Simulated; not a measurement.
## Single-point calculation of Rh

Rh (slab, 5 atoms in the cell), set up with DFT, PBEsol, paw_fr, spin-orbit coupling, Ueff = 8 eV on Rh d.

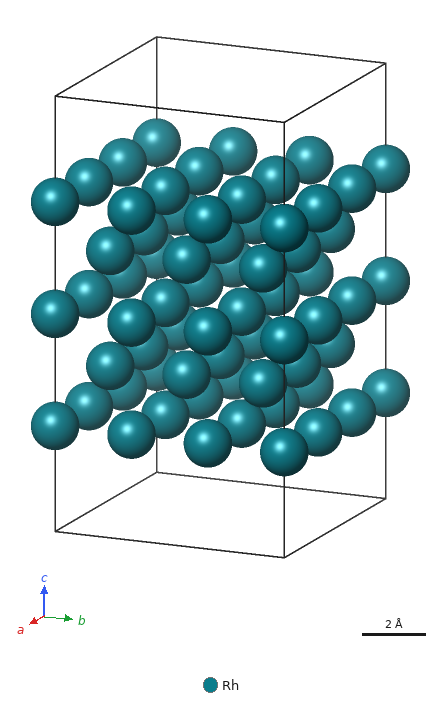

**Figure 1.** The input geometry (spheres-only view of the 3 × 3 repeat of the cell, with the vacuum cut short, seen slightly off an axis).

**The input**
```yaml
crystal:
  lattice:
    - [2.6734833388, 0.0, 0.0]
    - [0.0, 2.6734833388, 0.0]
    - [0.0, 0.0, 23.5618]
  atoms:
    - { symbol: Rh, position: [0.0, 0.0, 0.342557363] }
    - { symbol: Rh, position: [0.5, 0.5, 0.4191811698] }
    - { symbol: Rh, position: [0.0, 0.0, 0.4999999999] }
    - { symbol: Rh, position: [0.5, 0.5, 0.5808188304] }
    - { symbol: Rh, position: [0.0, 0.0, 0.6574426369] }
  symmetry: { detect: false }
kpoints:
  mp_grid: { grid: [14, 14, 1] }
scf:
  occupations: { method: fermi_dirac, width: 0.08 }
hamiltonian:
  xc: pbesol
  pseudopotentials: { kind: paw_fr }
  hubbard: { sites: [{ species: Rh, l: d, u_eff: 8.0 }], double_counting: fll }
output:
  forces: true
  stress: true
  eigenvalues: true
efield:
  axis: 3
  amplitude: 0
  dipole_correction: true
magnetization:
  noncollinear: true
  spin_orbit: true
```

Command:
```bash
dft run input.yaml --threads 2 --pin off --max-ram 4096MiB --backend cpu --events-out ev --progress --plain --runs-dir out
```

**Log**
```
Rh: projections on atomic orbitals take those of the free atom [Ar 3d10] 4s2 4p6 4d8 5s1, of charge +0.00 (hamiltonian.pseudopotentials.projection_atoms); the dataset's partial waves leave at most 4.4e-8 of an orbital's norm unspanned inside its sphere
Engine: dft, x86_64-unknown-linux-gnu
Pseudopotentials: kind: paw_fr
Pseudopotential: Rh, paw_fr, valence charge 17, recommended cutoff 420 eV (normal), Rh.paw#standard-fr
Functional definition: PBEsol
  exchange = pbesol_x
  correlation = pbesol_c
non-collinear run that drives no moment, with spin-orbit: no starting moment large enough to seed its density (crystal.atoms[].spin), no starting occupations that ask for one, no magnetisation constraint and no magnetic field, so the semilocal B_xc is pinned to zero
Error: memory limit exceeded: the `cold-start seed` phase needs 4.28 GiB against the run's memory maximum of 4.00 GiB; largest carriers: wavefunctions 1.96 GiB, hubbard atomic tables 1.92 GiB, unmodelled-tail allowance 0.30 GiB, ion tables 0.05 GiB, plane-wave basis 0.04 GiB; this run sums exchange and correlation above basis.xc_grid: 1 (its plan line states the level, which a resume's fixed deck keeps): xc box scratch, where this phase holds it, is freed by typing basis.xc_grid: 1 where that is served, the dense box, on which forces and the stress change with where the atoms sit on the grid; above 1 it holds sets of fields, each of the dense FFT grid's size, one where xc_sum_sets_ram_shed is told, and more where that grid is small for the threads, which a lower --threads can ease, or where more sets divide its points along the first axis more evenly among the threads; basis.xc_grid: 2 can take less where it holds more than four sets; beside a kernel that the sum folds it holds no such fields, which stand under nonlocal-correlation fold; on files that bring a core charge a lower level frees more under converged xc re-evaluation or converged xc re-evaluation excess, where this phase holds it, and far more under ion tables or, behind the SCF, source scf tables, which hold that charge on the exchange–correlation grid, the cube of the level in points for each point of the dense grid (where the key is left out runs that use forces, runs that use the stress, dielectric runs by a finite field, finite-displacement phonons, runs of phonons.displacement_patterns under a GGA or a meta-GGA, phonons by method: dfpt, dielectric runs by the response, runs on support functions, runs on PAW files under a meta-GGA or a hybrid on one, runs at kind: all_electron or under a hybrid on a GGA, runs under a text's formulas of a gradient, and runs on PAW files that evaluate rPW86 or Becke's exchange or LYP's correlation can take a finer level, which can go by the root key accuracy; a number is taken as typed; a frozen pass over a finer state takes that state's level too); a lower level also moves a phonon response's frequencies, a U that a linear-response series measures and a field's Born charges, by the response (dielectric, § Limitations, in the input reference) or by a finite field; with basis.ecutrho_ratio left out a phonons.method: dfpt run under a GGA can take a denser grid at level 1, and more memory; under checkpoint.post_process_only, output.atomic_orbital_hamiltonian's pass stands at its saved state's level: that level is lowered only in the run that saves the state, and a lower --threads takes less chiefly on a dense grid that is small for the threads; a later phase of this entry needs more than this one; wavefunction blocks cannot be spilled: the DFT+U terms tabulate every k-point at once
with nothing else changed it takes a maximum of at least 4.29 GiB, with nothing to spare, and 4.72 GiB leaves up to a tenth: --max-ram 4.72GiB where that set the maximum, else more of the term that did, and with no share typed, where 4.72 GiB is over 0.88 of the host's memory or its container's limit, a share of 0.88 or more that holds the maximum too (--max-ram-frac F), where one does; The budget is ten elevenths of this run's memory maximum, which was set by `override`, `--max-ram`. Only more of that lifts it, as far as the next of its terms, where there is one: `probe`, the memory found free on the host or within its container's limit (plus what this process already holds); `hard-limit-fraction`, `--max-ram-frac`'s share of the host's memory or its container's limit, at most the whole. Or run on fewer --threads (every phase holds memory for each worker), or reduce the deck (k-points, bands, cutoff, basis.xc_grid; a resume cannot: its deck is fixed); --dry-run prints the memory plan (there is none under scf.eigensolver.kind: dense, nor of a phonons: deck that is refused for the q-mesh of its integrals; under relax.cell it leaves out what runs after the relaxation; the manual's page Python interface lists what else it leaves out, under The engine at run.memory_plan())
```

**What the run reported**

- outcome: refused by the program
- hardware: 2 threads of Intel Xeon (Granite Rapids), 32 GiB of memory available, shared host

**What went wrong**

Settings chosen away from the usual ones: crystal.symmetry = {"detect": false}, hamiltonian.hubbard = {"sites": [{"species": "Rh", "l": "d", "u_eff": 8.0}], "double_counting": "fll"}. The program refused the input: “memory limit exceeded: the `cold-start seed` phase needs 4.28 GiB against the run's memory maximum of 4.00 GiB; largest carriers: wavefunctions 1.96 GiB, hubbard atomic tables 1.92 GiB, unmodelled-tail allowance 0.30 GiB, ion tables 0.05 GiB, plane-wave basis 0.04 GiB …”

Timing: the run behind this (5 atoms in its input) lasted 5.8 s of wall time on 2 threads of Intel Xeon 6975P-C (Granite Rapids). The machine was shared, so the time is rough. The program was a development build.
